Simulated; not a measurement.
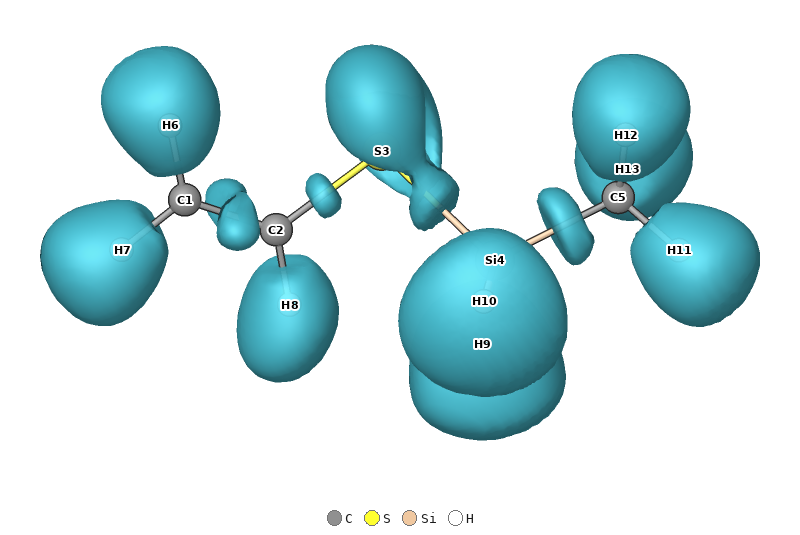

C3H8SSi. Isosurface of the ELF at 0.85 (cyan), seen across its widest extent. Core shells and regions of very low density are left out.

Geometry: PBE0-D4/def2-TZVP.

Level of theory: RKS PBE0-D4/def2-TZVPP.

The calculation's input:

```
crystal:
  periodic: [false, false, false]
  atoms:
    - {symbol: C, position_ang: [-0.845467, 2.500764, 1.690784]}
    - {symbol: C, position_ang: [-0.551259, 1.709603, 0.667598]}
    - {symbol: S, position_ang: [0.690687, 0.466153, 0.737812]}
    - {symbol: Si, position_ang: [-0.112963, -0.930223, -0.672731]}
    - {symbol: C, position_ang: [1.213164, -2.190296, -1.025141]}
    - {symbol: H, position_ang: [-0.369893, 2.389607, 2.658421]}
    - {symbol: H, position_ang: [-1.573644, 3.294791, 1.575182]}
    - {symbol: H, position_ang: [-1.039936, 1.838879, -0.294098]}
    - {symbol: H, position_ang: [-0.503887, -0.173891, -1.894701]}
    - {symbol: H, position_ang: [-1.336322, -1.580760, -0.130706]}
    - {symbol: H, position_ang: [0.845692, -2.933765, -1.736713]}
    - {symbol: H, position_ang: [1.505316, -2.711720, -0.111062]}
    - {symbol: H, position_ang: [2.099012, -1.713942, -1.449545]}
basis:
  gaussian: {orbitals: def2-TZVPP}
hamiltonian: {xc: pbe0, dispersion: d4}
output: {orbitals: {seedname: orbitals}}
```

Launched as:

```sh
dft run in.yaml --threads 4 --pin off --events-out ev --progress --plain --max-ram 10444MiB
```

Q: Where are the electrons localised?

A: The ELF exceeds this value in one region between bonded C–C atoms (shared pairs), one region between bonded C–S atoms (shared pairs), one region between bonded C–Si atoms (shared pairs), eight regions around hydrogen nuclei and one region on S in which the atom's valence shell and bonds are merged.

Values along some short contacts:
C–C (1.33 Å): the ELF peaks at about 0.95 between the atoms (a multiple bond). C–S (1.76 Å): the ELF peaks at about 0.90 between the atoms (a shared electron pair).

Timing: a run of the PBE0-D4/def2-TZVPP single point behind this (13 atoms in its input) needed 3.6 s on 4 threads of Arm Neoverse V2. The host was shared, and the program was a development build.
